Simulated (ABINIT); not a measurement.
# GaI3 (Pm-3m): phonons by linear response, part 4 of 4

How does GaI3 (Pm-3m) vibrate, and is this structure a minimum?

ABINIT 10.8.3; DFT LDA, scalar-relativistic, plane waves, HGH norm-conserving pseudopotentials.

So far. Step 6 (Zone-centre response): The acoustic modes at Γ come out as far as 1.6 cm⁻¹ from zero, where they should vanish, a small numerical error. The lowest optical mode is imaginary, 72i cm⁻¹, an instability at this level and on this k mesh. Step 7 (Modes with the sum rule): The rule moves no optical mode by more than 0.2 cm⁻¹. The relaxed cell has a = 5.513 Å (conventional setting).

The structure was built from a prototype and need not be the compound's stable phase.

### Step 9. Dispersion

anaddb transforms the dynamical matrices to force constants and back along the path; points of the mesh come back as solved, but for the sum rule and, in polar crystals, the LO-TO term at Γ; the rest is interpolation.

Contents of anaddb.abi:

```
ddb_filepath "all_DDB"
output_file "anaddb.abo"
outdata_prefix "anaddb"
ifcflag 1
ngqpt 2 2 2
nqshft 1
q1shft 0.0 0.0 0.0
asr 1
chneut 0
dipdip 0
dipquad 0
quadquad 0
enunit 0
eivec 0
nph1l 62
qph1l 
    0.0 0.0 0.0 1.0
    0.0 0.05 0.0 1.0
    0.0 0.1 0.0 1.0
    0.0 0.15 0.0 1.0
    0.0 0.2 0.0 1.0
    0.0 0.25 0.0 1.0
    0.0 0.3 0.0 1.0
    0.0 0.35 0.0 1.0
    0.0 0.4 0.0 1.0
    0.0 0.45 0.0 1.0
    0.0 0.5 0.0 1.0
    0.05 0.5 0.0 1.0
    0.1 0.5 0.0 1.0
    0.15 0.5 0.0 1.0
    0.2 0.5 0.0 1.0
    0.25 0.5 0.0 1.0
    0.3 0.5 0.0 1.0
    0.35 0.5 0.0 1.0
    0.4 0.5 0.0 1.0
    0.45 0.5 0.0 1.0
    0.5 0.5 0.0 1.0
    0.45 0.45 0.0 1.0
    0.4 0.4 0.0 1.0
    0.35 0.35 0.0 1.0
    0.3 0.3 0.0 1.0
    0.25 0.25 0.0 1.0
    0.2 0.2 0.0 1.0
    0.15 0.15 0.0 1.0
    0.1 0.1 0.0 1.0
    0.05 0.05 0.0 1.0
    0.0 0.0 0.0 1.0
    0.05 0.05 0.05 1.0
    0.1 0.1 0.1 1.0
    0.15 0.15 0.15 1.0
    0.2 0.2 0.2 1.0
    0.25 0.25 0.25 1.0
    0.3 0.3 0.3 1.0
    0.35 0.35 0.35 1.0
    0.4 0.4 0.4 1.0
    0.45 0.45 0.45 1.0
    0.5 0.5 0.5 1.0
    0.45 0.5 0.45 1.0
    0.4 0.5 0.4 1.0
    0.35 0.5 0.35 1.0
    0.3 0.5 0.3 1.0
    0.25 0.5 0.25 1.0
    0.2 0.5 0.2 1.0
    0.15 0.5 0.15 1.0
    0.1 0.5 0.1 1.0
    0.05 0.5 0.05 1.0
    0.0 0.5 0.0 1.0
    0.5 0.5 0.5 1.0
    0.5 0.5 0.45 1.0
    0.5 0.5 0.4 1.0
    0.5 0.5 0.35 1.0
    0.5 0.5 0.3 1.0
    0.5 0.5 0.25 1.0
    0.5 0.5 0.2 1.0
    0.5 0.5 0.15 1.0
    0.5 0.5 0.1 1.0
    0.5 0.5 0.05 1.0
    0.5 0.5 0.0 1.0
```

Contents of mrgddb.in:

```
all_DDB
merged
4
dfpt_gammao_DDB
dfpt_qo_DS1_DDB
dfpt_qo_DS2_DDB
dfpt_qo_DS3_DDB
```

Command:

```sh
$ mrgddb < mrgddb.in > mrgddb.log
$ OMP_NUM_THREADS=1 anaddb anaddb.abi > anaddb.log
```

anaddb.abo, the main output file:

```text
[banners, grids, parts of the stress and lines that vanish by symmetry left out]
-outvars_anaddb: echo values of input variables ----------------------

 Flags :
[...]
Phonon wavevector (reduced coordinates) :  0.00000  0.00000  0.00000
 Phonon energies in Hartree :
[...]
Phonon frequencies in cm-1    :
- -7.158398E+01 -7.158398E+01 -7.158398E+01 -1.762714E+01 -1.762714E+01
- -1.762714E+01  0.000000E+00  0.000000E+00  0.000000E+00  9.420306E+01
-  9.420306E+01  9.420306E+01
[...]
Phonon wavevector (reduced coordinates) :  0.00000  0.05000  0.00000
 Phonon energies in Hartree :
[...]
Phonon frequencies in cm-1    :
- -7.144380E+01 -7.144380E+01 -6.981986E+01 -1.873516E+01 -1.782900E+01
- -1.782900E+01  3.397529E+00  3.397529E+00  1.056634E+01  9.419548E+01
-  9.419548E+01  9.425658E+01
[...]
Phonon wavevector (reduced coordinates) :  0.00000  0.10000  0.00000
 Phonon energies in Hartree :
[...]
Phonon frequencies in cm-1    :
- -7.102925E+01 -7.102925E+01 -6.515938E+01 -2.163178E+01 -1.846454E+01
- -1.846454E+01  6.708328E+00  6.708328E+00  2.264499E+01  9.418125E+01
-  9.418125E+01  9.450564E+01
[...]
Phonon wavevector (reduced coordinates) :  0.00000  0.15000  0.00000
 Phonon energies in Hartree :
[...]
Phonon frequencies in cm-1    :
- -7.035871E+01 -7.035871E+01 -5.963914E+01 -2.549613E+01 -1.956845E+01
- -1.956845E+01  9.795339E+00  9.795339E+00  3.686059E+01  9.418249E+01
-  9.418249E+01  9.525922E+01
[...]
Phonon wavevector (reduced coordinates) :  0.00000  0.20000  0.00000
 Phonon energies in Hartree :
[...]
Phonon frequencies in cm-1    :
- -6.946426E+01 -6.946426E+01 -5.564896E+01 -2.965696E+01 -2.111243E+01
- -2.111243E+01  1.251500E+01  1.251500E+01  5.142007E+01  9.422558E+01
-  9.422558E+01  9.717593E+01
[...]
Phonon wavevector (reduced coordinates) :  0.00000  0.25000  0.00000
 Phonon energies in Hartree :
[...]
Phonon frequencies in cm-1    :
- -6.839515E+01 -6.839515E+01 -5.376337E+01 -3.367372E+01 -2.299827E+01
- -2.299827E+01  1.477344E+01  1.477344E+01  6.302010E+01  9.432869E+01
-  9.432869E+01  1.012568E+02
  Phonon wavevector (reduced coordinates) :  0.00000  0.30000  0.00000
 Phonon energies in Hartree :
[...]
Phonon frequencies in cm-1    :
- -6.722415E+01 -6.722415E+01 -5.325749E+01 -3.725994E+01 -2.506838E+01
- -2.506838E+01  1.654049E+01  1.654049E+01  6.993366E+01  9.449090E+01
-  9.449090E+01  1.078110E+02
  Phonon wavevector (reduced coordinates) :  0.00000  0.35000  0.00000
 Phonon energies in Hartree :
[...]
Phonon frequencies in cm-1    :
[...]
-  9.468830E+01  1.152890E+02
  Phonon wavevector (reduced coordinates) :  0.00000  0.40000  0.00000
 Phonon energies in Hartree :
[...]
Phonon frequencies in cm-1    :
[...]
-  9.487934E+01  1.217098E+02
  Phonon wavevector (reduced coordinates) :  0.00000  0.45000  0.00000
 Phonon energies in Hartree :
[...]
Phonon frequencies in cm-1    :
[...]
-  9.501793E+01  1.259027E+02
  Phonon wavevector (reduced coordinates) :  0.00000  0.50000  0.00000
 Phonon energies in Hartree :
[...]
Phonon frequencies in cm-1    :
[...]
-  9.506855E+01  1.273486E+02
  Phonon wavevector (reduced coordinates) :  0.05000  0.50000  0.00000
 Phonon energies in Hartree :
[...]
Phonon frequencies in cm-1    :
[...]
-  9.511786E+01  1.274010E+02
  Phonon wavevector (reduced coordinates) :  0.10000  0.50000  0.00000
 Phonon energies in Hartree :
[...]
Phonon frequencies in cm-1    :
[...]
-  9.527061E+01  1.275532E+02
  Phonon wavevector (reduced coordinates) :  0.15000  0.50000  0.00000
 Phonon energies in Hartree :
[...]
Phonon frequencies in cm-1    :
[...]
-  9.553680E+01  1.277905E+02
[...]
-  9.214046E+01  1.020409E+02
  Phonon wavevector (reduced coordinates) :  0.25000  0.25000  0.25000
 Phonon energies in Hartree :
[...]
Phonon frequencies in cm-1    :
[...]
- -2.824801E+01  6.226674E+01  6.226674E+01  8.096591E+01  9.596927E+01
-  9.596927E+01  1.065256E+02
  Phonon wavevector (reduced coordinates) :  0.30000  0.30000  0.30000
 Phonon energies in Hartree :
[...]
Phonon frequencies in cm-1    :
- -4.235189E+01 -4.235189E+01 -3.772161E+01 -3.264620E+01 -2.644451E+01
- -2.644451E+01  6.254835E+01  6.254835E+01  9.651559E+01  1.059137E+02
-  1.059137E+02  1.121865E+02
  Phonon wavevector (reduced coordinates) :  0.35000  0.35000  0.35000
 Phonon energies in Hartree :
[...]
Phonon frequencies in cm-1    :
- -4.042738E+01 -4.042738E+01 -3.838527E+01 -2.562219E+01 -2.240044E+01
- -2.240044E+01  5.779924E+01  5.779924E+01  1.076645E+02  1.173649E+02
-  1.173649E+02  1.194746E+02
  Phonon wavevector (reduced coordinates) :  0.40000  0.40000  0.40000
 Phonon energies in Hartree :
[...]
Phonon frequencies in cm-1    :
- -3.895604E+01 -3.895604E+01 -3.823887E+01 -1.828915E+01 -1.673730E+01
[...]
-  1.268453E+02  1.273542E+02
  Phonon wavevector (reduced coordinates) :  0.45000  0.45000  0.45000
 Phonon energies in Hartree :
[...]
Phonon frequencies in cm-1    :
[...]
-  1.329454E+02  1.330314E+02
  Phonon wavevector (reduced coordinates) :  0.50000  0.50000  0.50000
 Phonon energies in Hartree :
[...]
Phonon frequencies in cm-1    :
[...]
Phonon wavevector (reduced coordinates) :  0.50000  0.50000  0.05000
 Phonon energies in Hartree :
[...]
Phonon frequencies in cm-1    :
[...]
-  1.296369E+02  1.296369E+02
  Phonon wavevector (reduced coordinates) :  0.50000  0.50000  0.00000
 Phonon energies in Hartree :
[...]
Phonon frequencies in cm-1    :
- -5.031929E+01 -4.832669E+01 -4.832669E+01 -3.690899E+01 -2.908332E+01
- -2.908332E+01 -1.956071E+01  5.210806E+01  8.656201E+01  9.837367E+01
-  1.294994E+02  1.294994E+02
-
```

Elapsed: 0.53 s, on 1 thread of Arm Neoverse V2, shared host.

Read from the output:

```yaml
lowest_frequency_on_the_path: -71.58 cm⁻¹
```

Anaddb. The phonon branches at the labelled points (cm⁻¹):

```tsv
point	branch 1	branch 2	branch 3	branch 4	branch 9	branch 10	branch 11	branch 12
Γ	-72	-72	-72	-18	0	94	94	94
X	-64	-64	-54	-44	75	95	95	127
M	-50	-48	-48	-37	87	98	130	130
Γ	-72	-72	-72	-18	0	94	94	94
R	-38	-38	-38	-7	119	135	135	135
X	-64	-64	-54	-44	75	95	95	127
jump to R	-38	-38	-38	-7	119	135	135	135
M	-50	-48	-48	-37	87	98	130	130
```

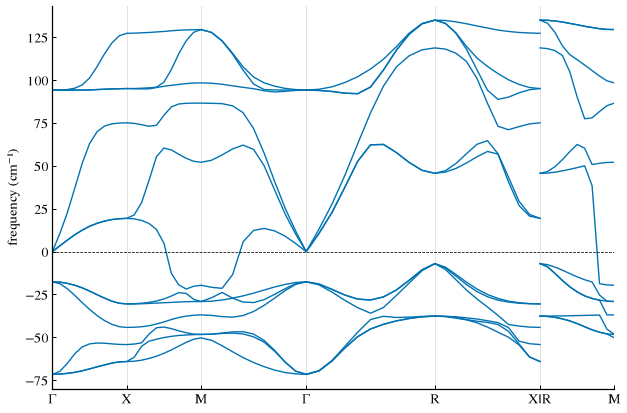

Phonon branches along the path.

The path dips to 72i cm⁻¹.

### Step 10. Density of states

Sums over the zone need many more wavevectors than were solved, so the interpolation is sampled on a dense mesh.

Contents of anaddb.abi:

```
ddb_filepath "all_DDB"
output_file "anaddb.abo"
outdata_prefix "anaddb"
ifcflag 1
ngqpt 2 2 2
nqshft 1
q1shft 0.0 0.0 0.0
asr 1
chneut 0
dipdip 0
dipquad 0
quadquad 0
prtdos 2
ng2qpt 8 8 8
dosdeltae 4.5563e-06
ntemper 11
temperinc 100.0
tempermin 0.0
```

Command:

```sh
$ OMP_NUM_THREADS=1 anaddb anaddb.abi > anaddb.log
```

anaddb.abo, the main output file:

```text
-outvars_anaddb: echo values of input variables ----------------------

 Flags :
     ifcflag         1
 Miscellaneous information :
         asr         1
      chneut         0
 Interatomic Force Constants Inputs :
      dipdip         0
     dipquad         0
    quadquad         0
      ifcana         0
      ifcout         0
 Description of grid 1 :
        brav         1
       ngqpt         2         2         2
      nqshft         1
      q1shft
                     0.00000000E+00  0.00000000E+00  0.00000000E+00
 Phonon DOS information :
   dosdeltae  4.55630000E-06
    dossmear  4.55633525E-06
 Description of grid 2 (Fourier interp. or BZ sampling):
      ng2qpt         8         8         8
      ngrids         4
      q2shft         0.00000000E+00  0.00000000E+00  0.00000000E+00

================================================================================

 read the DDB information and perform some checks

  ==== Info on the Cryst% object ====
 Real(R)+Recip(G) space primitive vectors, cartesian coordinates (Bohr,Bohr^-1):
 R(1)= 10.4177627  0.0000000  0.0000000  G(1)=  0.0959899  0.0000000  0.0000000
 R(2)=  0.0000000 10.4177627  0.0000000  G(2)=  0.0000000  0.0959899  0.0000000
 R(3)=  0.0000000  0.0000000 10.4177627  G(3)=  0.0000000  0.0000000  0.0959899
 Unit cell volume ucvol=  1.1306375E+03 bohr^3
 Angles (23,13,12)=  9.00000000E+01  9.00000000E+01  9.00000000E+01 degrees
 Time-reversal symmetry is present
 Reduced atomic positions [iatom, xred, symbol]:
    1)    0.0000000  0.0000000  0.0000000  Ga
    2)    0.5000000  0.0000000  0.0000000   I
    3)    0.0000000  0.5000000  0.0000000   I
    4)    0.0000000  0.0000000  0.5000000   I

 DDB file with 4 blocks has been read.

================================================================================

 Calculation of the interatomic forces

       Homogeneous q point set in the B.Z.
 Grid q points  :        8
  1)   0.00000000E+00  0.00000000E+00  0.00000000E+00
  2)   5.00000000E-01  0.00000000E+00  0.00000000E+00
  3)   0.00000000E+00  5.00000000E-01  0.00000000E+00
  4)   5.00000000E-01  5.00000000E-01  0.00000000E+00
  5)   0.00000000E+00  0.00000000E+00  5.00000000E-01
  6)   5.00000000E-01  0.00000000E+00  5.00000000E-01
  7)   0.00000000E+00  5.00000000E-01  5.00000000E-01
  8)   5.00000000E-01  5.00000000E-01  5.00000000E-01

 The interatomic forces have been obtained

================================================================================

 Calculation of phonon density of states

 Average speed of sound partial sums:     0.1030615240E-02 (at units)
-                                   =           2.2547 [km/s]

 Debye frequency from partial sums:     0.3856018279E-03 (Ha)
-                                 =     0.2537138147E+01 (THz)
-Debye temperature from partial sums:     0.1217634268E+03 (K)

 Average speed of sound:     0.8250255583E-04 (at units)
-                      =           0.1805 [km/s]

 Debye frequency from DOS:     0.3086810199E-04 (Ha)
-                        =     0.2031023543E+00 (THz)
-Debye temperature from DOS:     0.9747375671E+01 (K)

-
```

Elapsed: 0.59 s, on 1 thread.

Read from the output:

```yaml
share_of_modes_beyond_3i_cm_minus1_on_the_dense_interpolated_mesh: 0.502
```

The phonon density of states has structure finer than the step of the table below, so its rows give means over 20 cm⁻¹, whole bins alone (the curve runs from -102 to 165 cm⁻¹). Peaks (cm⁻¹: height): -38.6: 0.233, -28.6: 0.457, 60.4: 0.103, 73.4: 0.0720, 94.4: 0.289.

Tetrahedra. Phonon density of states against wavenumber; means over each step:

```tsv
wavenumber (cm⁻¹)	phonon density of states (1/cm⁻¹/cell)
-80	5.6e-4
-60	0.0566
-40	0.132
-20	0.110
0	0.00419
20	0.0272
40	0.0292
60	0.0475
80	0.0361
100	0.0925
120	0.0578
140	0.00433
```

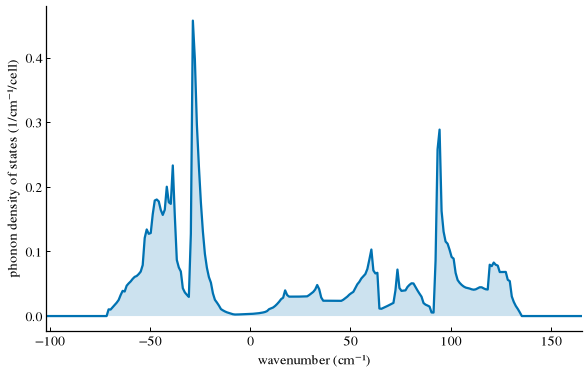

Phonon density of states, plotted against wavenumber.

### Step 11. What came out

```json
{
 "space group after relaxation": "Pm-3m",
 "volume per atom": "41.9 Å³",
 "highest optical zone-centre mode (no LO-TO term)": "94.2 cm⁻¹",
 "lowest optical zone-centre mode": "-71.6 cm⁻¹",
 "q mesh": "2×2×2",
 "lowest mode on the q mesh (acoustic ones at the zone centre apart)": "-71.6 cm⁻¹",
 "imaginary modes on the q mesh": "yes"
}
```

What this shows: GaI3 (Pm-3m) is unstable: a mode solved on the 2×2×2 mesh is imaginary, 72i cm⁻¹; its spectrum reaches 135 cm⁻¹. At the LDA level the optical modes of GaI3 (Pm-3m) at the zone centre run from 72i to 94 cm⁻¹, so the structure is a saddle point, with 6 modes beyond 10i cm⁻¹ there. The most unstable solved mode lies at the zone centre, but modes at other wavevectors are imaginary too, so the distortion may enlarge the cell. These are harmonic frequencies at zero temperature: anharmonic shifts and linewidths and thermal expansion are left out. Spin-orbit coupling is left out, which can matter for the heavy elements here. The HGH files keep few electrons and have no core correction, which is cheap but rough for Ga. In a metal the frequencies hang on the k mesh and the smearing, most of all near Kohn anomalies. The structure is a hypothetical one, built on a prototype.

[Host names and launcher messages were left out of these logs when they were recorded.]

[Logs are printed without paths, hosts, clocks, repeated set-up lines and the standing remarks that a program may print on its own settings, such as how far it seeks lower states.]

[Hosts, paths, dates, database ids (printed as entryN), source tags and the programs' standing remarks are cut or masked in the printed files.]
